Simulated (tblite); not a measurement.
**GFN1-xTB run of VHSCl2O (SMILES [OH][V](=[S])([Cl])[Cl])**

What is the vertical singlet–triplet gap of VHSCl2O at GFN1-xTB? The job is set up through an ASE script.

Program for the calculation: tblite 0.8.0.

### Step 1. The structure to begin with

VHSCl2O: 6 atoms, total charge 0, spin state singlet. SMILES: `[OH][V](=[S])([Cl])[Cl]`. The coordinates come from a PBE0-D4/def2-TZVP relaxation. This is one conformer, not always the lowest.

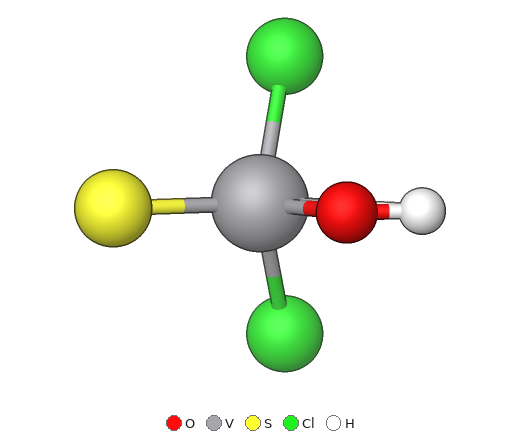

The structure, seen from a chosen angle (oxygen red, vanadium grey, sulfur yellow, chlorine green, hydrogen white).

### Step 2. Energy and forces at GFN1-xTB

Contents of calc.py:

```python
import json
import numpy as np
from ase import Atoms
from ase.units import Bohr
from tblite.ase import TBLite
from ase.units import Hartree
from ase.units import Debye

molecule = Atoms(["O", "V", "S", "Cl", "Cl", "H"], positions=Bohr * np.array([
    [0.254546, -0.011338, 2.692293],
    [0.278924, -0.195020, -0.592240],
    [3.434199, -1.964181, -1.564504],
    [-2.928131, -2.277687, -1.888403],
    [0.226767, 3.513379, -2.188681],
    [-1.187126, 0.813716, 3.454419],
]))
start = molecule.get_positions()

molecule.calc = TBLite(method="GFN1-xTB", accuracy=0.1, spin_polarization=1.0, verbosity=0)
print(f"E: {molecule.get_potential_energy() / Hartree:.6f} Eh")
print(f"Dipole: {np.linalg.norm(molecule.get_dipole_moment()) / Debye:.4f} D")
print("Charges:", np.round(molecule.get_charges(), 4))
print("Forces (eV/angstrom):")
for a, F in zip(molecule, molecule.get_forces()):
    print(f"{a.symbol:<2} {F[0]:11.6f} {F[1]:11.6f} {F[2]:11.6f}")
json.dump(dict(energy=molecule.get_potential_energy(), forces=molecule.get_forces().tolist(), dipole=molecule.get_dipole_moment().tolist(), charges=molecule.get_charges().tolist(),
               symbols=molecule.get_chemical_symbols(), start=start.tolist(), final=molecule.positions.tolist()), open("results.json", "w"))
```

Launch:

```console
$ python calc.py
```

Output:

```text
E: -18.861869 Eh
Dipole: 3.4777 D
Charges: [-0.5914  0.5209 -0.0853 -0.1155 -0.1155  0.3868]
Forces (eV/angstrom):
O    -0.597927    0.277514   -0.930493
V    -1.020511    0.615844    1.146766
S     1.108580   -0.625718   -0.418834
Cl    0.097956    0.045314    0.031168
Cl    0.016474   -0.104338    0.039062
H     0.395428   -0.208617    0.132331
```

Wall time 0.2 s (1 thread of Intel Xeon at 2.70GHz, shared host).

### Step 3. The triplet at the same level

Contents of job.py:

```python
"""GFN1-xTB energy and gradient with ASE"""
import json
import numpy as np
from ase import Atoms
from ase.units import Bohr
from tblite.ase import TBLite
from ase.units import kcal, mol as mol_
from ase.units import Debye

system = Atoms(["O", "V", "S", "Cl", "Cl", "H"], positions=Bohr * np.array([
    [0.254546, -0.011338, 2.692293],
    [0.278924, -0.195020, -0.592240],
    [3.434199, -1.964181, -1.564504],
    [-2.928131, -2.277687, -1.888403],
    [0.226767, 3.513379, -2.188681],
    [-1.187126, 0.813716, 3.454419],
]))
start = system.get_positions()

system.calc = TBLite(
    method="GFN1-xTB",
    charge=0,
    multiplicity=3,
    accuracy=0.1,
    spin_polarization=1.0,
    verbosity=0,
)
print(f"E: {system.get_potential_energy() / (kcal / mol_):.6f} kcal/mol")
print(f"Dipole: {np.linalg.norm(system.get_dipole_moment()) / Debye:.4f} D")
print("Charges:", np.round(system.get_charges(), 4))
print("Forces (eV/angstrom):")
for a, F in zip(system, system.get_forces()):
    print(f"{a.symbol:<2} {F[0]:11.6f} {F[1]:11.6f} {F[2]:11.6f}")
json.dump(dict(energy=system.get_potential_energy(), forces=system.get_forces().tolist(), dipole=system.get_dipole_moment().tolist(), charges=system.get_charges().tolist(),
               symbols=system.get_chemical_symbols(), start=start.tolist(), final=system.positions.tolist()), open("results.json", "w"))
```

Launch:

```console
$ python job.py
```

Output:

```text
E: -11796.383964 kcal/mol
Dipole: 1.4846 D
Charges: [-0.5891  0.4455 -0.007  -0.1156 -0.1156  0.3818]
Forces (eV/angstrom):
O    -0.848002    0.430809   -0.599567
V    -2.252039    1.342792    2.233462
S     3.051321   -1.732111   -1.351540
Cl   -0.389201   -0.337372   -0.213413
Cl    0.062257    0.490811   -0.256282
H     0.375663   -0.194927    0.187340
```

It took 0.2 s on 1 thread of Intel Xeon at 2.70GHz, shared host.

### Step 4. Summary of results

At GFN1-xTB:

| quantity | value |
| --- | --- |
| singlet: total energy | -18.86187 Eh |
| singlet: dipole moment | 3.48 D |
| singlet: largest force on an atom | 1.654 eV/Å |
| triplet: total energy | -18.79873 Eh |
| triplet: dipole moment | 1.48 D |
| triplet: largest force on an atom | 3.760 eV/Å |
| vertical energy of the triplet above the singlet | 1.718 eV |

In words: At this shape the triplet lies 1.72 eV (40 kcal/mol) above the singlet. The largest force (singlet) is 1.65 eV/Å: the shape isn't a stationary point for this species at this level.
